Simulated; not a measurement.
# MgH₁₂O₆ (+2): geometry at several levels

The task, for MgH₁₂O₆ (+2): geometry at several levels. Charge +2.

Program: an electronic-structure code. Level of theory: the levels named in each step. These are calculated values, not measurements.

**1. The system as given**

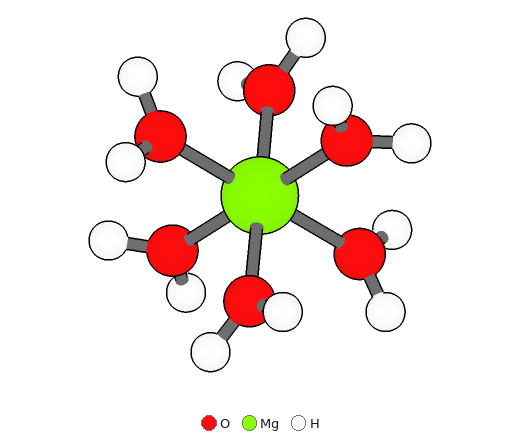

The starting structure, seen from a chosen angle (oxygen red, magnesium green, hydrogen white).

As a file:

```xyz
19

O    -1.0525   -1.5008   -0.7376
O     0.5669    0.4994   -1.8221
O     1.0386    1.5071    0.7384
O     1.5789   -1.1737    0.1589
O    -1.5776    1.1782   -0.1605
O    -0.5524   -0.5094    1.8234
Mg   -0.0013   -0.0009   -0.0002
H    -1.5688   -2.1395   -0.2361
H    -1.1501   -1.7365   -1.6655
H     0.0934    1.0707   -2.4351
H     1.3675    0.2135   -2.2729
H     1.5984    2.1123    0.2421
H     1.0793    1.7849    1.6589
H     1.6415   -2.0868   -0.1379
H     2.4287   -0.9522    0.5522
H    -2.4654    0.9248   -0.4318
H    -1.6012    2.1254    0.0076
H    -0.0910   -1.1113    2.4160
H    -1.3285   -0.1958    2.2979
```

**2. A rough first relaxation, PBE-D4/def2-SVP**

Contents of input.yaml:

```yaml
crystal:
  periodic: [false, false, false]
  atoms:
    - { symbol: O, position_ang: [-1.05249, -1.50078, -0.73757] }
    - { symbol: O, position_ang: [0.56688, 0.49937, -1.82208] }
    - { symbol: O, position_ang: [1.03859, 1.50712, 0.73841] }
    - { symbol: O, position_ang: [1.57886, -1.17374, 0.15886] }
    - { symbol: O, position_ang: [-1.57764, 1.17815, -0.16045] }
    - { symbol: O, position_ang: [-0.55241, -0.50941, 1.8234] }
    - { symbol: Mg, position_ang: [-0.00134, -0.00086, -0.00019] }
    - { symbol: H, position_ang: [-1.56876, -2.13955, -0.23605] }
    - { symbol: H, position_ang: [-1.15014, -1.73651, -1.66545] }
    - { symbol: H, position_ang: [0.09344, 1.07069, -2.4351] }
    - { symbol: H, position_ang: [1.36754, 0.21345, -2.27294] }
    - { symbol: H, position_ang: [1.59839, 2.11228, 0.24209] }
    - { symbol: H, position_ang: [1.07926, 1.78486, 1.65889] }
    - { symbol: H, position_ang: [1.64154, -2.0868, -0.13787] }
    - { symbol: H, position_ang: [2.42869, -0.9522, 0.55219] }
    - { symbol: H, position_ang: [-2.46544, 0.92484, -0.43179] }
    - { symbol: H, position_ang: [-1.60118, 2.12545, 0.00765] }
    - { symbol: H, position_ang: [-0.09102, -1.11132, 2.41604] }
    - { symbol: H, position_ang: [-1.32852, -0.19579, 2.29792] }
total_charge: 2
basis:
  gaussian: { orbitals: def2-SVP }
hamiltonian:
  xc: pbe
  dispersion: d4
relax:
  f_tol: 0.03
  max_steps: 200
```

Command:

```console
$ dft run input.yaml --threads 4 --pin off --max-ram 10240MiB --backend cpu --events-out ev --progress --plain --runs-dir out
```

Output, cut to the lines that bear on the results:

```text
Warning: RAYON_NUM_THREADS=4 ignored (pool sized by the plan → 4); use --threads N
[...]
Functional definition: PBE
[...]
1733 factors; their error is unknown
[...]
mean field -17884.66238526 eV, -657.2492199989 hartree, gradient 5.5e-5 eV, S^2 0.000000; 0 other end points of the search recorded, 0 dependent functions left out
[...]
reference -17884.66244456 eV, -657.2492221780 hartree; 35, 35 occupied and 127, 127 virtual orbitals, 1733 factors
relax step   1: F+E_penalty+E_count = -17884.97167522 eV  Δ(F+E_penalty+E_count) = +0.000e0 eV  max|allowed force component| = 7.783e-1 eV/Å  Δτ_max = 0.0000 Å  (24 SCF iters, accepted)
[...]
relax step   3: F+E_penalty+E_count = -17885.46631867 eV  Δ(F+E_penalty+E_count) = -1.357e-1 eV  max|allowed force component| = 1.428e-1 eV/Å  Δτ_max = 0.0998 Å  (25 SCF iters, accepted)
[...]
relax step   4: F+E_penalty+E_count = -17885.47131113 eV  Δ(F+E_penalty+E_count) = -4.992e-3 eV  max|allowed force component| = 5.478e-3 eV/Å  Δτ_max = 0.0284 Å  (25 SCF iters, accepted)
1733 factors; their error is unknown
mean field -17885.19123294 eV, -657.2686547927 hartree, gradient 1.6e-5 eV, S^2 0.000000; 1 other end points of the search recorded, 0 dependent functions left out
[...]
reference -17885.19128974 eV, -657.2686568799 hartree; 35, 35 occupied and 127, 127 virtual orbitals, 1733 factors
Total energy: -17885.47136793 eV, -657.2789495634 hartree
[...]
Atom 2 at     1.111768     1.602602     0.781490 Å, force    -0.002822    -0.005041    -0.002599 eV/Å
Atom 3 at     1.679414    -1.249861     0.172876 Å, force    -0.004098     0.001014    -0.000910 eV/Å
Atom 4 at    -1.678876     1.251248    -0.173445 Å, force     0.005478    -0.002938     0.001025 eV/Å
Atom 5 at    -0.598398    -0.533147     1.941545 Å, force     0.001709     0.000599    -0.003553 eV/Å
Atom 6 at     0.000124     0.000548    -0.000188 Å, force    -0.000802    -0.000580    -0.000879 eV/Å
Atom 7 at    -1.649301    -2.244543    -0.278359 Å, force    -0.001228    -0.002616    -0.001303 eV/Å
Atom 8 at    -1.200349    -1.853742    -1.722352 Å, force    -0.001460    -0.001924    -0.001500 eV/Å
Atom 9 at     0.147925     1.153777    -2.548232 Å, force    -0.000952     0.000126    -0.004927 eV/Å
Atom 10 at     1.386617     0.210608    -2.423217 Å, force     0.002300     0.002552    -0.002707 eV/Å
Atom 11 at     1.636991     2.254793     0.276833 Å, force     0.004746     0.001946     0.000991 eV/Å
Atom 12 at     1.211922     1.845987     1.723081 Å, force    -0.000603     0.004667     0.002960 eV/Å
Atom 13 at     1.733344    -2.197710    -0.060906 Å, force     0.003474    -0.000908    -0.000629 eV/Å
Atom 14 at     2.565985    -1.002324     0.502533 Å, force     0.001729    -0.002455     0.001633 eV/Å
Atom 15 at    -2.559064     1.010120    -0.524240 Å, force    -0.003233     0.001428     0.001949 eV/Å
Atom 16 at    -1.738698     2.193161     0.081735 Å, force    -0.003169     0.003817    -0.002760 eV/Å
Atom 17 at    -0.141143    -1.145834     2.551022 Å, force    -0.000549    -0.001128     0.003164 eV/Å
Atom 18 at    -1.391198    -0.218742     2.419642 Å, force    -0.000706    -0.000492     0.002642 eV/Å
Dipole moment:     0.000242    -0.000212     0.000158 e Å
```

Run time: 11 s. Hardware: 4 threads of Intel Xeon Platinum 8488C (Sapphire Rapids), shared host; peak memory 0.25 GiB.

The steps of the relaxation:

| step | energy from step 1 (eV) | largest force component (eV/Å) |
| --- | --- | --- |
| 1 | 0.0000 | 0.7783 |
| 2 | -0.3590 | 0.3357 |
| 3 | -0.4946 | 0.1428 |
| 4 | -0.4996 | 0.0055 |

Step 1 is the start.

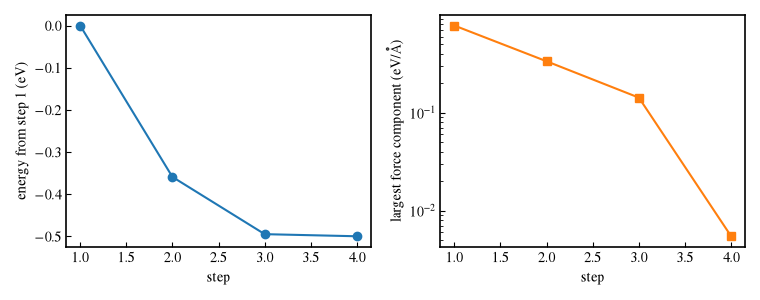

Energy and largest force along the relaxation.

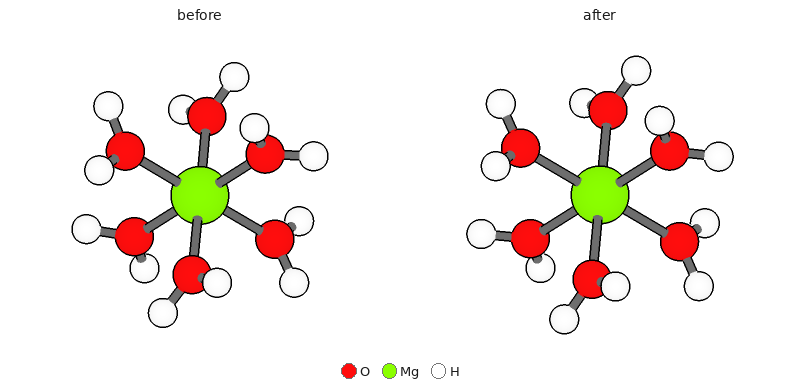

Before and after, at one scale.

Before: Bond lengths (14 of 18 bonds, heavy atoms first): O1–Mg7 1.974 Å, O2–Mg7 1.973 Å, O3–Mg7 1.975 Å, O4–Mg7 1.974 Å, O5–Mg7 1.975 Å, O6–Mg7 1.972 Å, O1–H8 0.962 Å, O1–H9 0.962 Å, O2–H10 0.962 Å, O2–H11 0.962 Å, O3–H12 0.962 Å, O3–H13 0.962 Å, O4–H14 0.962 Å, O4–H15 0.962 Å. Angles (14 of 33 angles, heavy atoms first): O1–Mg7–O2 90.1°, O1–Mg7–O3 179.6°, O1–Mg7–O4 90.3°, O1–Mg7–O5 89.9°, O1–Mg7–O6 90.0°, O2–Mg7–O3 90.0°, O2–Mg7–O4 89.7°, O2–Mg7–O5 90.2°, O2–Mg7–O6 179.4°, O3–Mg7–O4 90.1°, O3–Mg7–O5 89.7°, O3–Mg7–O6 89.9°, O4–Mg7–O5 179.8°, O4–Mg7–O6 89.8°.

After: Bond lengths (14 of 18 bonds, heavy atoms first): O1–Mg7 2.101 Å, O2–Mg7 2.101 Å, O3–Mg7 2.101 Å, O4–Mg7 2.101 Å, O5–Mg7 2.101 Å, O6–Mg7 2.101 Å, O1–H8 0.978 Å, O1–H9 0.978 Å, O2–H10 0.978 Å, O2–H11 0.978 Å, O3–H12 0.978 Å, O3–H13 0.978 Å, O4–H14 0.978 Å, O4–H15 0.978 Å. Angles (14 of 33 angles, heavy atoms first): O1–Mg7–O2 90.0°, O1–Mg7–O3 180.0°, O1–Mg7–O4 90.0°, O1–Mg7–O5 90.0°, O1–Mg7–O6 90.0°, O2–Mg7–O3 90.0°, O2–Mg7–O4 90.0°, O2–Mg7–O5 90.0°, O2–Mg7–O6 180.0°, O3–Mg7–O4 90.0°, O3–Mg7–O5 90.0°, O3–Mg7–O6 90.0°, O4–Mg7–O5 180.0°, O4–Mg7–O6 90.0°.

**3. Relaxation, HF/STO-3G**

Contents of input.yaml:

```yaml
crystal:
  periodic: [false, false, false]
  atoms:
    - { symbol: O, position_ang: [-1.11205291, -1.6013071, -0.78191734] }
    - { symbol: O, position_ang: [0.59923851, 0.53361425, -1.9419408] }
    - { symbol: O, position_ang: [1.11176757, 1.60260237, 0.78148994] }
    - { symbol: O, position_ang: [1.67941394, -1.24986083, 0.1728763] }
    - { symbol: O, position_ang: [-1.67887597, 1.25124824, -0.17344462] }
    - { symbol: O, position_ang: [-0.59839786, -0.53314676, 1.94154469] }
    - { symbol: Mg, position_ang: [0.00012415, 0.00054761, -0.00018784] }
    - { symbol: H, position_ang: [-1.64930079, -2.24454322, -0.27835911] }
    - { symbol: H, position_ang: [-1.20034924, -1.85374198, -1.72235206] }
    - { symbol: H, position_ang: [0.14792524, 1.15377719, -2.54823223] }
    - { symbol: H, position_ang: [1.38661674, 0.21060841, -2.42321724] }
    - { symbol: H, position_ang: [1.63699126, 2.25479283, 0.27683264] }
    - { symbol: H, position_ang: [1.21192222, 1.84598713, 1.72308095] }
    - { symbol: H, position_ang: [1.73334389, -2.19770991, -0.0609059] }
    - { symbol: H, position_ang: [2.5659851, -1.00232421, 0.50253324] }
    - { symbol: H, position_ang: [-2.55906408, 1.01012022, -0.52424007] }
    - { symbol: H, position_ang: [-1.73869751, 2.19316123, 0.08173519] }
    - { symbol: H, position_ang: [-0.14114275, -1.14583372, 2.55102186] }
    - { symbol: H, position_ang: [-1.39119751, -0.21874174, 2.41964239] }
total_charge: 2
basis:
  gaussian: { orbitals: STO-3G }
hamiltonian:
  xc: hf
relax:
  f_tol: 0.004
  max_steps: 150
```

Command:

```console
$ dft run input.yaml --threads 4 --pin off --max-ram 10240MiB --backend cpu --events-out ev --progress --plain --runs-dir out
```

Output, cut to the lines that bear on the results:

```text
Warning: RAYON_NUM_THREADS=4 ignored (pool sized by the plan → 4); use --threads N
[...]
Functional definition: HF
[...]
713 factors; integrals over basis functions are off by at most 8.0e-5 eV
[...]
mean field -17606.19208455 eV, -647.0156252017 hartree, gradient 1.0e-5 eV, S^2 0.000000; 0 other end points of the search recorded, 0 dependent functions left out
[...]
reference -17606.19208455 eV, -647.0156252017 hartree; 35, 35 occupied and 16, 16 virtual orbitals, 713 factors
relax step   1: F+E_penalty+E_count = -17606.19208455 eV  Δ(F+E_penalty+E_count) = +0.000e0 eV  max|allowed force component| = 2.109e0 eV/Å  Δτ_max = 0.0000 Å  (22 SCF iters, accepted)
[...]
relax step   3: F+E_penalty+E_count = -17607.31498918 eV  Δ(F+E_penalty+E_count) = -5.176e-2 eV  max|allowed force component| = 8.678e-2 eV/Å  Δτ_max = 0.0387 Å  (22 SCF iters, accepted)
[...]
Atom 9 at     0.101613     1.106075    -2.399789 Å, force    -0.000865    -0.000091     0.000574 eV/Å
Atom 10 at     1.337705     0.177591    -2.273607 Å, force     0.000284     0.000115     0.000432 eV/Å
Atom 11 at     1.556067     2.126020     0.223265 Å, force     0.000181    -0.000405    -0.000281 eV/Å
Atom 12 at     1.121536     1.727745     1.658009 Å, force    -0.001030    -0.000367     0.000187 eV/Å
Atom 13 at     1.607759    -2.096876    -0.075977 Å, force    -0.000433     0.000159    -0.000599 eV/Å
Atom 14 at     2.432232    -0.912183     0.492066 Å, force    -0.000415     0.000584     0.000600 eV/Å
Atom 15 at    -2.428752     0.916152    -0.502470 Å, force     0.000108    -0.000938     0.000401 eV/Å
Atom 16 at    -1.610209     2.095209     0.085537 Å, force     0.000588     0.000138    -0.000471 eV/Å
Atom 17 at    -0.098616    -1.102051     2.400748 Å, force     0.000556    -0.000210    -0.000656 eV/Å
Atom 18 at    -1.339395    -0.180231     2.271764 Å, force    -0.000091     0.000317    -0.000423 eV/Å
Dipole moment:     0.000062    -0.000020     0.000033 e Å
```

Wall time 3.4 s (4 threads of Intel Xeon Platinum 8488C (Sapphire Rapids), shared host); peak memory 0.14 GiB.

The steps of the relaxation:

```csv
step,E - E(step 1) (eV),largest force component (eV/Å)
1,0.0000,2.1090
2,-1.0711,0.4822
3,-1.1229,0.0868
4,-1.1242,0.0011
```

Step 1 is the start.

Before: Bond lengths (14 of 18 bonds, heavy atoms first): O1–Mg7 2.101 Å, O2–Mg7 2.101 Å, O3–Mg7 2.101 Å, O4–Mg7 2.101 Å, O5–Mg7 2.101 Å, O6–Mg7 2.101 Å, O1–H8 0.978 Å, O1–H9 0.978 Å, O2–H10 0.978 Å, O2–H11 0.978 Å, O3–H12 0.978 Å, O3–H13 0.978 Å, O4–H14 0.978 Å, O4–H15 0.978 Å. Angles (14 of 33 angles, heavy atoms first): O1–Mg7–O2 90.0°, O1–Mg7–O3 180.0°, O1–Mg7–O4 90.0°, O1–Mg7–O5 90.0°, O1–Mg7–O6 90.0°, O2–Mg7–O3 90.0°, O2–Mg7–O4 90.0°, O2–Mg7–O5 90.0°, O2–Mg7–O6 180.0°, O3–Mg7–O4 90.0°, O3–Mg7–O5 90.0°, O3–Mg7–O6 90.0°, O4–Mg7–O5 180.0°, O4–Mg7–O6 90.0°.

After: Bond lengths (14 of 18 bonds, heavy atoms first): O1–Mg7 1.931 Å, O2–Mg7 1.931 Å, O3–Mg7 1.931 Å, O4–Mg7 1.931 Å, O5–Mg7 1.931 Å, O6–Mg7 1.931 Å, O1–H8 0.979 Å, O1–H9 0.979 Å, O2–H10 0.979 Å, O2–H11 0.979 Å, O3–H12 0.979 Å, O3–H13 0.979 Å, O4–H14 0.979 Å, O4–H15 0.979 Å. Angles (14 of 33 angles, heavy atoms first): O1–Mg7–O2 90.0°, O1–Mg7–O3 180.0°, O1–Mg7–O4 90.0°, O1–Mg7–O5 90.0°, O1–Mg7–O6 90.0°, O2–Mg7–O3 90.0°, O2–Mg7–O4 90.0°, O2–Mg7–O5 90.0°, O2–Mg7–O6 180.0°, O3–Mg7–O4 90.0°, O3–Mg7–O5 90.0°, O3–Mg7–O6 90.0°, O4–Mg7–O5 180.0°, O4–Mg7–O6 90.0°.

(Part 1 of 2 ends here.)
